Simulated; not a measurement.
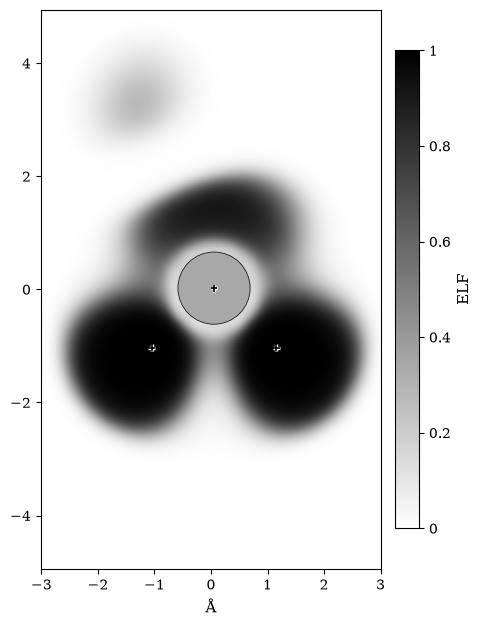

The ELF on a plane through atoms (crosses mark nuclei in the plane; grey discs cover the cores).

The calculation used RKS PBE0-D4/def2-TZVPPD.

Candidates:
A. CO2···AsH3 (SMILES O=C=O.[AsH3])
B. CH5N···CH2O (SMILES CN.C=O)
C. K···H6Si2 (SMILES [K+].[SiH3][SiH3]) (charge +1)

Question: Which candidate gave the map?

Answer: Candidate A: CO2···AsH3 on the plane of atoms H5, As4 and H6, which holds As and H. As–H (1.52 Å): the ELF climbs to about 1 towards the hydrogen, as it does in any bond to H.

Run times: 3 timed runs behind this (PBE0-D4/def2-TZVPPD) needed 2.2 to 3.6 s of wall time each, on 4 threads of Arm Neoverse V1 or Arm Neoverse V2. Shared hosts; development build.
